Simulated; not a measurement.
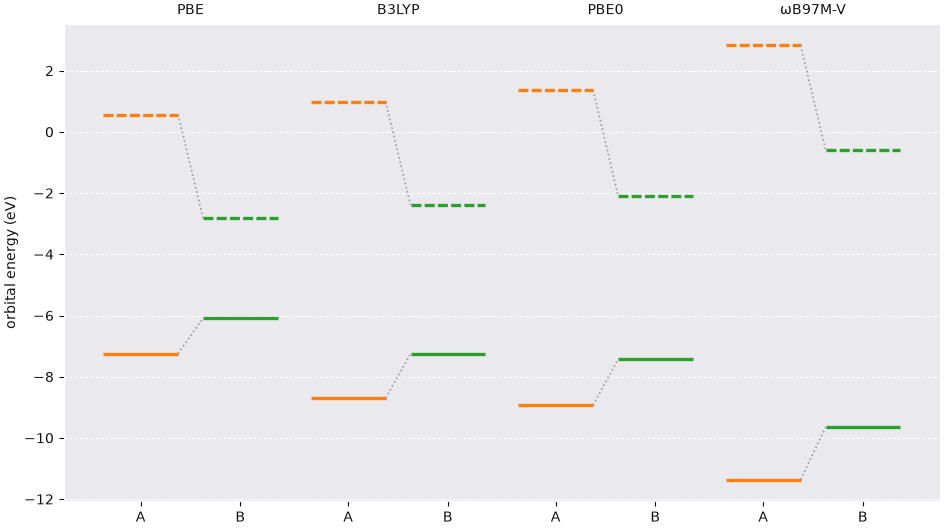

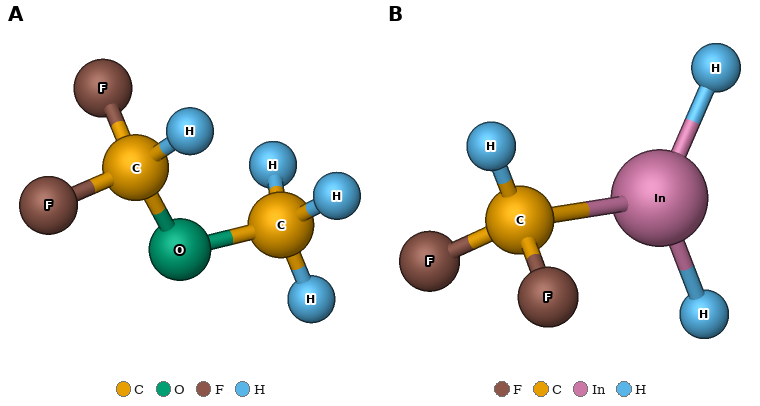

One change: A, C₂H₄F₂O (SMILES COC(F)F), becomes B, CH₃F₂In (SMILES F[CH](F)[InH2]). CH₃O (bound through O) on C is replaced by InH₂. HOMO (solid) and LUMO (dashed) computed in def2-TZVPP at PBE0-D4/def2-TZVP geometries, both minima by their frequencies, gas phase. Empty levels above zero depend strongly on the basis.

> What does the change do to HOMO and LUMO?

PBE: the HOMO rises by 1.15 eV, the LUMO falls by 3.38 eV, and the separation goes from 7.81 to 3.27 eV. B3LYP: the HOMO rises by 1.44 eV, the LUMO falls by 3.38 eV, and the separation goes from 9.68 to 4.86 eV. PBE0: the HOMO rises by 1.50 eV, the LUMO falls by 3.45 eV, and the separation goes from 10.30 to 5.35 eV. ωB97M-V: the HOMO rises by 1.72 eV, the LUMO falls by 3.41 eV, and the separation goes from 14.20 to 9.07 eV.

> Do the functionals agree on the effect?

They agree on the direction for both levels; the HOMO shift lies between 1.15 and 1.72 eV and the LUMO shift between −3.45 and −3.38 eV, while the separations themselves differ by up to 6.4 eV between functionals.

Caveats: core potentials past krypton; spin-orbit coupling is left out, and with In it can shift these values; one conformer of each flexible molecule.
